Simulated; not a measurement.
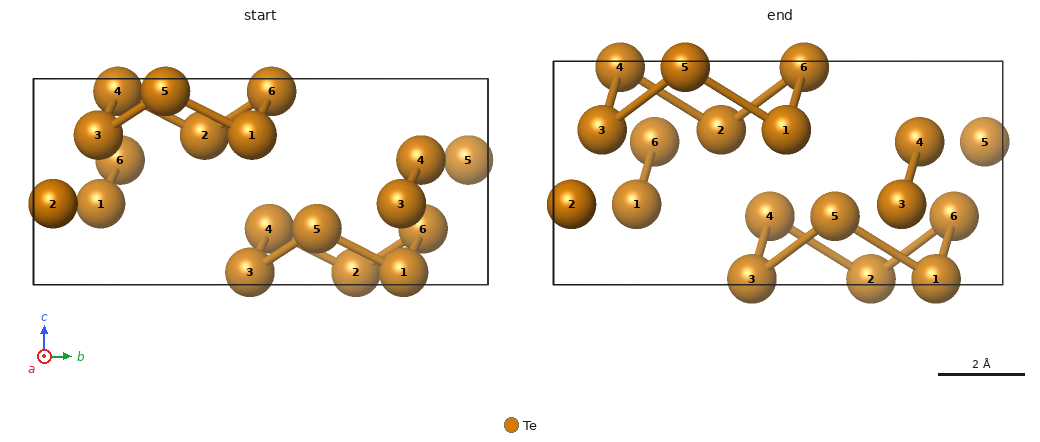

The structure of crystalline Te (built on the S_148 type) (coarse preliminary run) before (left) and after (right) a relaxation, at one scale.

The picture is a ball-and-stick view of the conventional cell (3 times the calculation's cell), seen along the a axis. Lengths and directions refer to the drawn axes.

Case: S type (R-3, No. 148).

Method: DFT PBE, scalar-relativistic, plane waves, PAW. Settings: plane-wave cutoff 420 eV; k-point mesh 6 × 6 × 6; occupations gaussian; smearing width 0.1 eV; no spin polarisation; cell and atoms relaxed; force threshold 0.04 eV/Å; at most 70 steps.

> What changed between the two?

After 9 accepted moves (10 points after the start) the energy has fallen by 1339 meV per atom. Largest force component: 7 eV/Å at the start, 0.0048 eV/Å at the end. The pressure goes from 29.29 to 0.08 GPa. At 1 point the geometry stayed and the basis and grid were re-selected for the new cell (energy shift of 0.3 meV per atom at most each time). The largest moves relative to the cell, 0.47 Å, are those of Te1, Te2, Te3, Te4, Te5 and Te6. Te5 goes along [1 0 1]. The drawn cell changes as follows: a = b 12.261 → 12.119 Å (−1.2 %), c 4.812 → 5.223 Å (+8.6 %); the volume changes by +6.1 %. Among the contacts that change: Te1–Te2 3.921 → 3.289 Å, Te1–Te5 2.354 → 2.913 Å, Te1–Te4 3.953 → 3.512 Å. Among the angles between lasting bonds that change: Te5–Te1–Te6 102.6° → 97.0°. The space group stays R-3 (No. 148).

Cost: the PBE cell relaxation behind this (6 atoms in its input) took 2.1 min of wall time on one thread (processor not recorded). The program was a development build.
